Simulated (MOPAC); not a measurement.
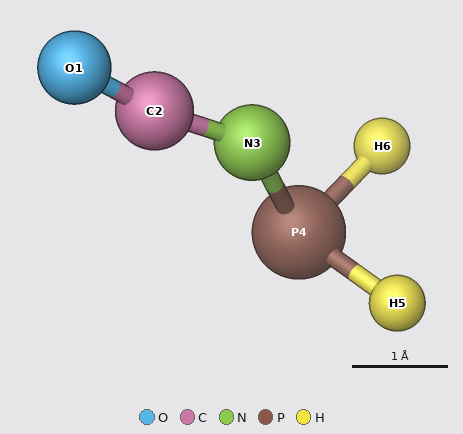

Figure 1. The input geometry (ball-and-stick view, seen at a tilt; atoms are numbered from 1 in the order of the input). Bond lengths as drawn: C–N 1.22 Å, C–O 1.19 Å, H–P 1.41 Å and N–P 1.69 Å.

## Run report: CH2NOP (charge +1), geometry relaxation (part 1 of 2)

CH2NOP, charge +1, multiplicity 2, computed with RM1, UHF (MOPAC 23.2.5).

The geometry was optimised with RM1.

Output
```
MOPAC v23.2.5
RM1 CALCULATION RESULTS

 *  RM1        - The RM1 Hamiltonian to be used
 *  DOUBLET    - SPIN STATE DEFINED AS A DOUBLET
 *
 *
 *
 *                 CHARGE ON SYSTEM = +1
 *
 *
 *
 *  THREADS=1  - MULTI-THREADING NOT USED
 *  CYCLES=    - DO A MAXIMUM OF 300 STEPS
 *  GNORM      - EXIT WHEN GRADIENT NORM DROPS BELOW 0.050
 *  AUX        - OUTPUT AUXILIARY INFORMATION
 *  DISP       - PRINT DISPERSION AND HYDROGEN BOND ENERGIES
RM1 DISP GNORM=0.05 CHARGE=1 CYCLES=300 DOUBLET AUX(PRECISION=9) THREADS=1
 RM1 optimise

   ATOM   CHEMICAL          X               Y               Z
  NUMBER   SYMBOL      (ANGSTROMS)     (ANGSTROMS)     (ANGSTROMS)

     1       O          1.27033800  *  -2.07480100  *   1.25958100  *
     2       C          0.71190900  *  -1.18193700  *   0.71061000  *
     3       N          0.38352300  *  -0.17261600  *   0.11526700  *
     4       P         -1.02436300  *   0.59114700  *  -0.43061300  *
     5       H         -0.63625700  *   0.89702700  *  -1.75581900  *
     6       H         -0.79879700  *   1.89854000  *   0.05961300  *

          CARTESIAN COORDINATES

    NO.       ATOM           X           Y           Z

     1         O          1.2703     -2.0748      1.2596
     2         C          0.7119     -1.1819      0.7106
     3         N          0.3835     -0.1726      0.1153
     4         P         -1.0244      0.5911     -0.4306
     5         H         -0.6363      0.8970     -1.7558
     6         H         -0.7988      1.8985      0.0596

           Empirical Formula: C H2 N O P  =     6 atoms

      MOLECULAR POINT GROUP   :   Cs

 DOUBLET STATE CALCULATION

          UHF CALCULATION, NO. OF ALPHA ELECTRONS =   11
                           NO. OF BETA  ELECTRONS =   10

          Geometry optimization using EF

          DIAGONAL MATRIX USED AS START HESSIAN
```

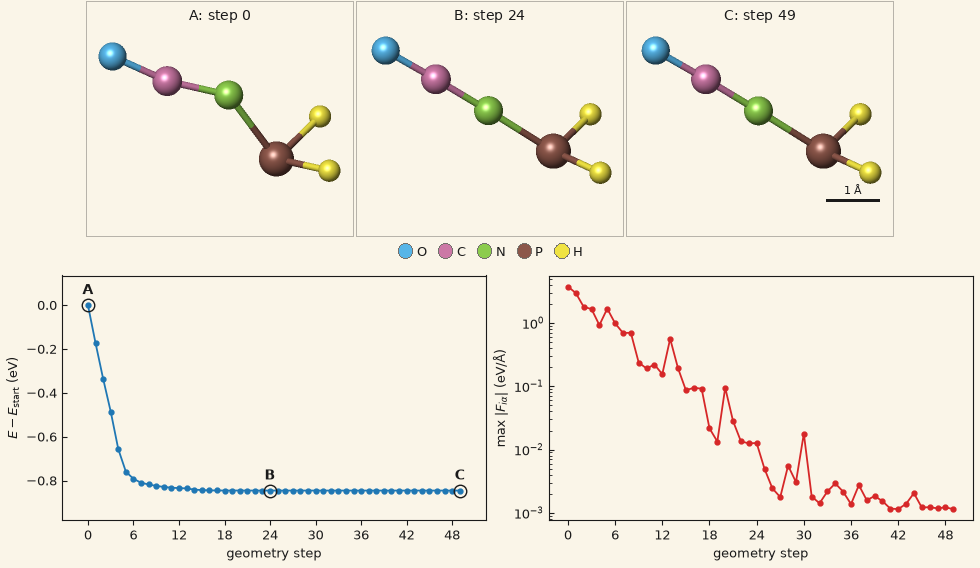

Figure 2. Frames of the relaxation (ball-and-stick view, seen at a tilt) above the curves, on which the letters mark them (steps are counted from 0).

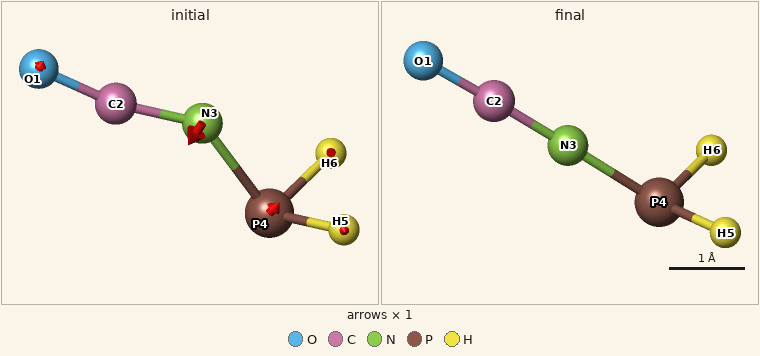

Figure 3. Before (left) and after (right) the relaxation, at one scale (ball-and-stick view, seen at a tilt). The red arrows give the displacements, at true length. After 49 geometry steps the energy has fallen by 0.845 eV. Largest force component: 3.8 eV/Å at the start, 0.0011 eV/Å at the end. N3 moves most after the best rigid fit: 0.39 Å. By element the largest moves are N 0.39 Å, P 0.21 Å, O 0.14 Å, H 0.08 Å, C 0.05 Å. Among the contacts that change: N3–P4 1.692 → 1.544 Å, P4–H5 1.414 → 1.381 Å, O1–C2 1.188 → 1.161 Å, C2–N3 1.217 → 1.234 Å. Among the angles that change: C2–N3–P4 139.2° → 179.1°, H5–P4–H6 94.7° → 108.6°, N3–P4–H5 99.9° → 113.7°. (Atoms are counted from 1 in the order of the input.)

```
 CYCLE:     1 TIME:   0.004 TIME LEFT:  2.00D  GRAD.:   187.498 HEAT:  186.9884
 CYCLE:     2 TIME:   0.004 TIME LEFT:  2.00D  GRAD.:   123.267 HEAT:  183.0091
 CYCLE:     3 TIME:   0.000 TIME LEFT:  2.00D  GRAD.:    75.212 HEAT:  179.2598
 CYCLE:     4 TIME:   0.004 TIME LEFT:  2.00D  GRAD.:    64.825 HEAT:  175.8053
 CYCLE:     5 TIME:   0.000 TIME LEFT:  2.00D  GRAD.:    38.529 HEAT:  171.8505
 CYCLE:     6 TIME:   0.004 TIME LEFT:  2.00D  GRAD.:    64.672 HEAT:  169.4778
 CYCLE:     7 TIME:   0.000 TIME LEFT:  2.00D  GRAD.:    34.581 HEAT:  168.7322
 CYCLE:     8 TIME:   0.004 TIME LEFT:  2.00D  GRAD.:    24.709 HEAT:  168.3216
 CYCLE:     9 TIME:   0.000 TIME LEFT:  2.00D  GRAD.:    23.191 HEAT:  168.1361
 CYCLE:    10 TIME:   0.004 TIME LEFT:  2.00D  GRAD.:    11.781 HEAT:  167.9851
 CYCLE:    11 TIME:   0.000 TIME LEFT:  2.00D  GRAD.:     8.288 HEAT:  167.8809
 CYCLE:    12 TIME:   0.004 TIME LEFT:  2.00D  GRAD.:     8.455 HEAT:  167.7977
 CYCLE:    13 TIME:   0.000 TIME LEFT:  2.00D  GRAD.:     7.232 HEAT:  167.7554
 CYCLE:    14 TIME:   0.004 TIME LEFT:  2.00D  GRAD.:    21.753 HEAT:  167.7245
 CYCLE:    15 TIME:   0.000 TIME LEFT:  2.00D  GRAD.:     9.051 HEAT:  167.5976
 CYCLE:    16 TIME:   0.000 TIME LEFT:  2.00D  GRAD.:     3.511 HEAT:  167.5475
 CYCLE:    17 TIME:   0.004 TIME LEFT:  2.00D  GRAD.:     4.050 HEAT:  167.5168
 CYCLE:    18 TIME:   0.000 TIME LEFT:  2.00D  GRAD.:     3.720 HEAT:  167.5047
 CYCLE:    19 TIME:   0.004 TIME LEFT:  2.00D  GRAD.:     0.980 HEAT:  167.5014
 CYCLE:    20 TIME:   0.004 TIME LEFT:  2.00D  GRAD.:     0.708 HEAT:  167.5000
 CYCLE:    21 TIME:   0.004 TIME LEFT:  2.00D  GRAD.:     3.706 HEAT:  167.5024
 CYCLE:    22 TIME:   0.004 TIME LEFT:  2.00D  GRAD.:     1.102 HEAT:  167.4986
 CYCLE:    23 TIME:   0.000 TIME LEFT:  2.00D  GRAD.:     0.469 HEAT:  167.4986
 CYCLE:    24 TIME:   0.004 TIME LEFT:  2.00D  GRAD.:     0.432 HEAT:  167.4980
 CYCLE:    25 TIME:   0.000 TIME LEFT:  2.00D  GRAD.:     0.558 HEAT:  167.4977
 CYCLE:    26 TIME:   0.004 TIME LEFT:  2.00D  GRAD.:     0.226 HEAT:  167.4973
 CYCLE:    27 TIME:   0.000 TIME LEFT:  2.00D  GRAD.:     0.128 HEAT:  167.4972
 CYCLE:    28 TIME:   0.004 TIME LEFT:  2.00D  GRAD.:     0.090 HEAT:  167.4971
 CYCLE:    29 TIME:   0.000 TIME LEFT:  2.00D  GRAD.:     0.216 HEAT:  167.4972
 CYCLE:    30 TIME:   0.004 TIME LEFT:  2.00D  GRAD.:     0.133 HEAT:  167.4971
 CYCLE:    31 TIME:   0.000 TIME LEFT:  2.00D  GRAD.:     0.616 HEAT:  167.4982
 CYCLE:    32 TIME:   0.008 TIME LEFT:  2.00D  GRAD.:     0.081 HEAT:  167.4971
 CYCLE:    33 TIME:   0.000 TIME LEFT:  2.00D  GRAD.:     0.061 HEAT:  167.4971
 CYCLE:    34 TIME:   0.004 TIME LEFT:  2.00D  GRAD.:     0.080 HEAT:  167.4971
 CYCLE:    35 TIME:   0.000 TIME LEFT:  2.00D  GRAD.:     0.139 HEAT:  167.4971
 CYCLE:    36 TIME:   0.004 TIME LEFT:  2.00D  GRAD.:     0.071 HEAT:  167.4971
 CYCLE:    37 TIME:   0.000 TIME LEFT:  2.00D  GRAD.:     0.063 HEAT:  167.4971
 CYCLE:    38 TIME:   0.004 TIME LEFT:  2.00D  GRAD.:     0.100 HEAT:  167.4971
 CYCLE:    39 TIME:   0.000 TIME LEFT:  2.00D  GRAD.:     0.064 HEAT:  167.4971
 CYCLE:    40 TIME:   0.004 TIME LEFT:  2.00D  GRAD.:     0.075 HEAT:  167.4971
 CYCLE:    41 TIME:   0.000 TIME LEFT:  2.00D  GRAD.:     0.061 HEAT:  167.4971
 CYCLE:    42 TIME:   0.004 TIME LEFT:  2.00D  GRAD.:     0.057 HEAT:  167.4971
 CYCLE:    43 TIME:   0.000 TIME LEFT:  2.00D  GRAD.:     0.058 HEAT:  167.4971
 CYCLE:    44 TIME:   0.004 TIME LEFT:  2.00D  GRAD.:     0.064 HEAT:  167.4971
 CYCLE:    45 TIME:   0.000 TIME LEFT:  2.00D  GRAD.:     0.077 HEAT:  167.4971
 CYCLE:    46 TIME:   0.004 TIME LEFT:  2.00D  GRAD.:     0.059 HEAT:  167.4971
 CYCLE:    47 TIME:   0.000 TIME LEFT:  2.00D  GRAD.:     0.058 HEAT:  167.4971
 CYCLE:    48 TIME:   0.004 TIME LEFT:  2.00D  GRAD.:     0.058 HEAT:  167.4971
 CYCLE:    49 TIME:   0.000 TIME LEFT:  2.00D  GRAD.:     0.058 HEAT:  167.4971
 CYCLE:    50 TIME:   0.004 TIME LEFT:  2.00D  GRAD.:     0.058 HEAT:  167.4971

 HEAT OF FORMATION IS ESSENTIALLY STATIONARY

 -------------------------------------------------------------------------------
 RM1 DISP GNORM=0.05 CHARGE=1 CYCLES=300 DOUBLET AUX(PRECISION=9) THREADS=1
 RM1 optimise

     GEOMETRY OPTIMISED USING EIGENVECTOR FOLLOWING (EF).
     SCF FIELD WAS ACHIEVED

                              RM1 CALCULATION

          FINAL HEAT OF FORMATION =        167.49710 KCAL/MOL =     700.80785 KJ/MOL

          TOTAL ENERGY            =     -18391.29904 KCAL/MOL = ELECTRONIC ENERGY + CORE-CORE REPULSION
          ENERGY OF ATOMS         =      18558.79614 KCAL/MOL
                              SUM =        167.49710 KCAL/MOL
          DISPERSION ENERGY       =          0.00000 KCAL/MOL
                              SUM =        167.49710 KCAL/MOL = FINAL HEAT OF FORMATION

          TOTAL ENERGY            =       -797.52221 EV
          ELECTRONIC ENERGY       =      -1985.68651 EV
          CORE-CORE REPULSION     =       1188.16430 EV
          COSMO AREA              =         99.28 SQUARE ANGSTROMS
          COSMO VOLUME            =         79.21 CUBIC ANGSTROMS

          GRADIENT NORM           =          0.05771          =       0.02356 PER ATOM
          IONIZATION POTENTIAL    =         14.886204 EV
          ALPHA SOMO LUMO (EV)    =        -14.886 -5.870
          BETA  SOMO LUMO (EV)    =        -16.420 -7.186
          NO. OF ALPHA ELECTRONS  =         11
          NO. OF BETA  ELECTRONS  =         10
          MOLECULAR WEIGHT        =         75.0067         POINT GROUP:  Cs

          MOLECULAR DIMENSIONS (Angstroms)

            Atom       Atom       Distance
            H     5    O     1     4.67663
            H     6    H     5     2.17816
            P     4    O     1     0.49887

          SCF CALCULATIONS        =         56

          WALL-CLOCK TIME         =      0.121 SECONDS
          COMPUTATION TIME        =      0.062 SECONDS

   ATOM   CHEMICAL          X               Y               Z
  NUMBER   SYMBOL      (ANGSTROMS)     (ANGSTROMS)     (ANGSTROMS)

     1       O          1.39548862  *  -2.02060113  *   1.23880114  *
     2       C          0.74421979  *  -1.20683496  *   0.72725625  *
     3       N          0.02864607  *  -0.35739934  *   0.18997134  *
     4       P         -0.88546865  *   0.69349817  *  -0.47561390  *
     5       H         -0.65603715  *   0.85220942  *  -1.82861969  *
     6       H         -0.83622163  *   1.93481980  *   0.12871882  *

                             CARTESIAN COORDINATES

   1    O        1.395488616    -2.020601127     1.238801143
   2    C        0.744219791    -1.206834963     0.727256250
   3    N        0.028646072    -0.357399341     0.189971344
   4    P       -0.885468652     0.693498173    -0.475613904
   5    H       -0.656037149     0.852209421    -1.828619689
   6    H       -0.836221632     1.934819801     0.128718823

           Empirical Formula: C H2 N O P  =     6 atoms

      MOLECULAR POINT GROUP   :   Cs

          ALPHA EIGENVALUES
 -44.65943 -41.90967 -30.21146 -24.28956 -22.80365 -22.75074 -22.16898 -19.97444
 -18.03888 -16.71477 -14.88620  -5.87013  -4.68005  -4.50028  -3.52175  -3.12616
  -1.18755   1.40015

           BETA EIGENVALUES
 -44.55482 -41.57195 -29.78487 -23.87934 -22.65930 -22.39938 -21.74892 -19.72004
 -17.44545 -16.41977  -7.18632  -5.24866  -4.18155  -3.97637  -2.94662  -2.47616
  -0.80069   1.52286

              NET ATOMIC CHARGES AND DIPOLE CONTRIBUTIONS

  ATOM NO.   TYPE          CHARGE      No. of ELECS.   s-Pop       p-Pop
    1          O          -0.049183        6.0492     1.90010     4.14909
    2          C           0.564247        3.4358     1.13266     2.30309
    3          N          -0.831979        5.8320     1.57267     4.25931
    4          P           1.837115        3.1629     1.34952     1.81337
    5          H          -0.260054        1.2601     1.26005
    6          H          -0.260145        1.2601     1.26015
 DIPOLE           X         Y         Z       TOTAL
 POINT-CHG.    -4.551     3.036    -2.100     5.860
 HYBRID         1.088     0.321    -0.077     1.137
 SUM           -3.463     3.356    -2.177     5.291

          ATOMIC ORBITAL ELECTRON POPULATIONS

     Atom    s        px        py        pz
    1  O   1.90010   1.36949   1.30492   1.47468
    2  C   1.13266   0.75819   0.78697   0.75794
    3  N   1.57267   1.37415   1.35604   1.52913
    4  P   1.34952   0.49862   0.62974   0.68501
    5  H   1.26005
    6  H   1.26015

                    (SZ)    =    0.500000
                    (S**2)  =    0.764336

          ATOMIC ORBITAL SPIN POPULATIONS

    Atom   Total    s     px     py     pz
         Atomic
    1  O  0.0382  0.000  0.009  0.030 -0.002
    2  C  0.0073  0.010 -0.023  0.019  0.001
    3  N  0.1257  0.036  0.055  0.021  0.013
    4  P  0.5978  0.373  0.209  0.036 -0.021
    5  H  0.1155  0.116
    6  H  0.1154  0.115

 *                    *
 * JOB ENDED NORMALLY *
 *                    *

 TOTAL JOB TIME:             0.12 SECONDS

 == MOPAC DONE ==
```

Trajectory as extended XYZ (Å, eV, eV/Å), 34 of the 50 frames kept, from step=0 to step=49
```
6
Properties=species:S:1:pos:R:3:forces:R:3 step=0 energy=8.10858
O     1.2703   -2.0748    1.2596   -1.1395   1.3751  -0.8698
C     0.7119   -1.1819    0.7106    2.6618  -3.5357   2.2196
N     0.3835   -0.1726    0.1153   -3.7559   2.3684  -1.6573
P    -1.0244    0.5911   -0.4306    3.6292   0.7212  -0.0817
H    -0.6363    0.8970   -1.7558   -0.7020  -0.4346   0.2473
H    -0.7988    1.8985    0.0596   -0.6937  -0.4944   0.1419
6
Properties=species:S:1:pos:R:3:forces:R:3 step=1 energy=7.93603
O     1.2651   -2.0646    1.2527    0.6925  -1.4420   0.8767
C     0.7266   -1.2056    0.7269   -0.6093   2.6795  -1.5676
N     0.3585   -0.1576    0.1039   -1.7770  -1.1812   0.5102
P    -1.0108    0.5899   -0.4288    2.9769   0.6561  -0.0986
H    -0.6420    0.8934   -1.7536   -0.6333  -0.3784   0.0940
H    -0.8049    1.8943    0.0612   -0.6498  -0.3339   0.1854
6
Properties=species:S:1:pos:R:3:forces:R:3 step=3 energy=7.62364
O     1.2673   -2.0557    1.2482    0.3536  -0.5803   0.3524
C     0.7403   -1.1778    0.7102    0.7756  -0.5020   0.3558
N     0.2898   -0.1979    0.1234   -1.6605   0.4179  -0.3893
P    -0.9645    0.5989   -0.4300    1.3806   0.7399  -0.2991
H    -0.6705    0.8747   -1.7538   -0.3907  -0.2446  -0.3691
H    -0.8327    1.8816    0.0709   -0.4586   0.1691   0.3492
6
Properties=species:S:1:pos:R:3:forces:R:3 step=4 energy=7.45214
O     1.2796   -2.0586    1.2529    0.2861  -0.1840   0.1125
C     0.7650   -1.1737    0.7080    0.3667  -0.2604   0.2056
N     0.2279   -0.2264    0.1337   -0.3918  -0.5956   0.2689
P    -0.9375    0.6200   -0.4391    0.3476   0.9253  -0.6738
H    -0.6967    0.8581   -1.7803   -0.2849  -0.1633  -0.1944
H    -0.8597    1.8847    0.0986   -0.3237   0.2782   0.2813
6
Properties=species:S:1:pos:R:3:forces:R:3 step=6 energy=7.31692
O     1.3210   -2.0598    1.2565    0.2893   0.1869  -0.0585
C     0.7968   -1.1735    0.7174   -0.2473  -0.3978   0.1564
N     0.1174   -0.3075    0.1640   -0.1052   0.0827  -0.0688
P    -0.8932    0.6755   -0.4647    0.0698   0.2947  -0.8659
H    -0.7500    0.8289   -1.8634   -0.0410  -0.0529   0.9885
H    -0.9151    1.9132    0.1635    0.0343  -0.1135  -0.1518
6
Properties=species:S:1:pos:R:3:forces:R:3 step=7 energy=7.29912
O     1.3218   -2.0516    1.2539    0.3956  -0.2273   0.1516
C     0.7815   -1.1814    0.7145   -0.1530  -0.0084   0.0112
N     0.1259   -0.2970    0.1615    0.1048  -0.3706   0.1830
P    -0.8924    0.6666   -0.4638   -0.3836   0.6967  -0.0256
H    -0.7429    0.8343   -1.8208    0.0380   0.0428  -0.2144
H    -0.9088    1.9127    0.1457   -0.0018  -0.1331  -0.1058
6
Properties=species:S:1:pos:R:3:forces:R:3 step=9 energy=7.28452
O     1.3433   -2.0537    1.2545    0.1204   0.1841  -0.0805
C     0.7776   -1.1887    0.7221   -0.1045  -0.1882   0.0727
N     0.1025   -0.3166    0.1700   -0.1946   0.0956  -0.0813
P    -0.8870    0.6841   -0.4724   -0.0025  -0.0770   0.2369
H    -0.7494    0.8349   -1.8367    0.1008   0.0583  -0.0375
H    -0.9175    1.9214    0.1487    0.0805  -0.0727  -0.1103
```
